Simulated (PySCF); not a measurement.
**Excited-state calculation, with input and output: KH4S2 (charge +1)**

The run: excited-state calculation of KH4S2, charge +1. Method and program: TDDFT CAM-B3LYP/def2-SVPD, vertical, gas phase, core orbitals frozen in the response (PySCF 2.14.0).

The geometry comes from this level: PBE0-D3(BJ)/def2-SVPD.

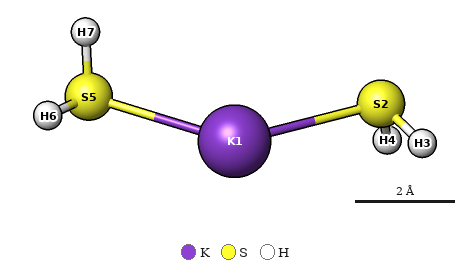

*The input geometry (ball-and-stick view, seen at a tilt; atoms are numbered from 1 in the order of the input). Sticks mark near contacts.*

Bond lengths as drawn: H–S 1.35 Å and K–S 3.25 to 3.26 Å.

## Results in brief

```tsv
quantity	value
outcome	converged
total energy	−1398.281695 hartree
HOMO	−13.15 eV
LUMO	−4.13 eV
mean polarisability	54.01 a.u.
lowest singlet excitation	6.35 eV
hardware	1 CPU thread, shared host
wall time	6.2 s
peak memory	0.54 GiB
```

## Input file
```
{"job": {"kind": "uv", "xc": "CAM-B3LYP", "basis": "def2-SVPD", "nstates": 6, "ntriplets": 2}, "charge": 1, "multiplicity": 1, "parts": [{"atoms": "0-0", "charge": 1, "multiplicity": 1}, {"atoms": "1-3", "charge": 0, "multiplicity": 1}, {"atoms": "4-6", "charge": 0, "multiplicity": 1}]}
K      1.720188     3.150411    -0.800537
S     -0.345572     1.997489    -3.031845
H     -0.098551     2.741537    -4.133624
H      0.284801     0.911921    -3.534362
S      2.446081     2.050893     2.177587
H      3.138619     3.068045     2.737939
H      1.329221     2.321040     2.890393
```

The first line tells a small driver script what to run in PySCF; the rest is the geometry in Å.

Command:
```bash
OMP_NUM_THREADS=1 python <driver script> task.json out
```

## Log
```
coarse grid: 8144 points
cycle   1  E = -1398.2000288225  dE = -6.785e-02  |g| = 2.184e-01  |ddm| = 2.208e+00
cycle   2  E = -1398.2159905789  dE = -1.596e-02  |g| = 1.313e-01  |ddm| = 4.789e-01
cycle   3  E = -1398.2214816386  dE = -5.491e-03  |g| = 1.534e-02  |ddm| = 1.899e-01
cycle   4  E = -1398.2215786013  dE = -9.696e-05  |g| = 4.592e-03  |ddm| = 3.739e-02
cycle   5  E = -1398.2215864678  dE = -7.867e-06  |g| = 7.627e-04  |ddm| = 6.842e-03
final grid: 57664 points
cycle   6  E = -1398.2816948525  dE = -4.126e-06  |g| = 5.696e-04  |ddm| = 1.176e-02
cycle   7  E = -1398.2816949891  dE = -1.366e-07  |g| = 1.877e-04  |ddm| = 1.199e-03
cycle   8  E = -1398.2816950038  dE = -1.468e-08  |g| = 5.755e-05  |ddm| = 2.983e-04
cycle   9  E = -1398.2816950056  dE = -1.844e-09  |g| = 1.020e-05  |ddm| = 1.022e-04
cycle  10  E = -1398.2816950057  dE = -6.480e-11  |g| = 4.384e-06  |ddm| = 2.398e-05
converged SCF energy = -1398.2816950057

Static polarisability (au): isotropic 54.010, principal 50.150 51.692 60.189

Singlet excitations
state   eV       nm        f      main configurations
  1   6.3457    195.4   0.13429   H->L 0.74, H-1->L+1 0.17
  2   6.3840    194.2   0.00374   H-1->L+5 0.30, H->L+4 0.29, H->L+2 0.15
  3   6.3969    193.8   0.00483   H->L+5 0.29, H-1->L+4 0.29
  4   6.4318    192.8   0.04785   H-1->L 0.65, H->L+1 0.16, H-1->L+2 0.09
  5   7.5084    165.1   0.02036   H-1->L+1 0.30, H->L 0.21, H->L+2 0.18
  6   7.5229    164.8   0.00121   H->L+1 0.34, H-1->L 0.26, H-1->L+2 0.12

Triplet excitations (Tamm-Dancoff, eV): 5.9045 5.9150

== part 2 alone, relaxed ==
coarse grid: 2864 points
cycle   1  E = -399.2320817226  dE = -1.276e-01  |g| = 1.682e-01  |ddm| = 1.363e+00
cycle   2  E = -399.2396814925  dE = -7.600e-03  |g| = 1.179e-01  |ddm| = 3.605e-01
cycle   3  E = -399.2439952612  dE = -4.314e-03  |g| = 7.684e-03  |ddm| = 1.632e-01
cycle   4  E = -399.2440241492  dE = -2.889e-05  |g| = 2.748e-03  |ddm| = 1.351e-02
cycle   5  E = -399.2440271788  dE = -3.030e-06  |g| = 5.360e-04  |ddm| = 3.709e-03
final grid: 22496 points
cycle   6  E = -399.2789839356  dE = -9.164e-07  |g| = 2.770e-04  |ddm| = 5.902e-03
cycle   7  E = -399.2789839610  dE = -2.541e-08  |g| = 1.192e-04  |ddm| = 5.061e-04
cycle   8  E = -399.2789839658  dE = -4.748e-09  |g| = 2.731e-05  |ddm| = 1.680e-04
cycle   9  E = -399.2789839661  dE = -3.475e-10  |g| = 8.718e-06  |ddm| = 5.048e-05
converged SCF energy = -399.2789839661

Static polarisability (au): isotropic 24.570, principal 24.236 24.540 24.935

Singlet excitations
state   eV       nm        f      main configurations
  1   6.0789    204.0   0.00000   H->L+1 0.98
  2   6.1266    202.4   0.06180   H->L 0.98
  3   7.8516    157.9   0.00000   H->L+2 0.98
  4   8.1098    152.9   0.00234   H->L+3 0.98
  5   8.6312    143.6   0.01711   H->L+4 0.88, H-1->L 0.10
  6   9.0294    137.3   0.11964   H->L+5 0.77, H->L+6 0.21

Triplet excitations (Tamm-Dancoff, eV): 5.5804 5.6724
```

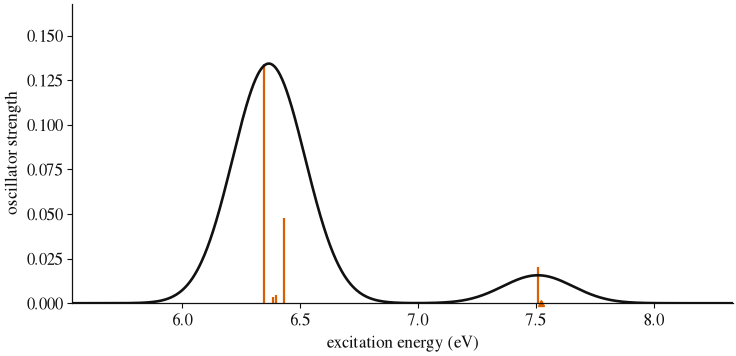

*Computed excitations as sticks (degenerate states added up, dark ones marked on the axis), with a Gaussian envelope of 0.35 eV full width at half maximum, scaled to the tallest.*

Of the 6 states the lowest lies at 6.35 eV (f = 0.134); the strongest line is at 6.35 eV, or 195 nm (f = 0.134).

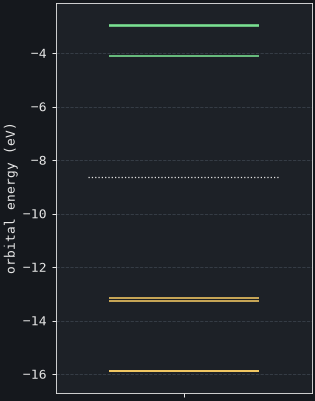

*Orbital energies near the frontier; the dotted line parts filled from empty levels, and levels within 0.02 eV of each other stand side by side.*

Highest filled −13.15 eV, lowest empty −4.13 eV, 9.02 eV apart.

Hardware: one thread of Arm Neoverse V1. The machine was shared with other jobs.
